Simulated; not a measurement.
# Arsenene bilayer: how its atoms lie

Arsenene bilayer; a = 3.569 Å in the plane. The picture shows the structure after relaxing cell and atoms with PBE with D3(BJ) dispersion.

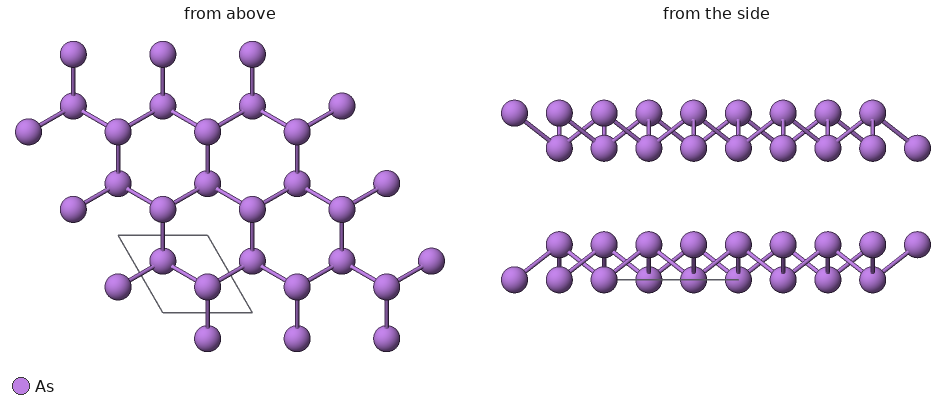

Two layers lie on one another. The gap between them, from the highest nuclei of one to the lowest of the next, measures 3.85 Å, and no bonds cross it. Atoms on its two sides lie straight above one another. Each As has three As neighbours, 2.49 Å away.

Measured cost: 41 s on 4 threads of Arm Neoverse V2, shared host (cell relaxation, PBE-D3(BJ), As, 4 atoms, k-mesh 12×12×1, cutoff 420 eV).
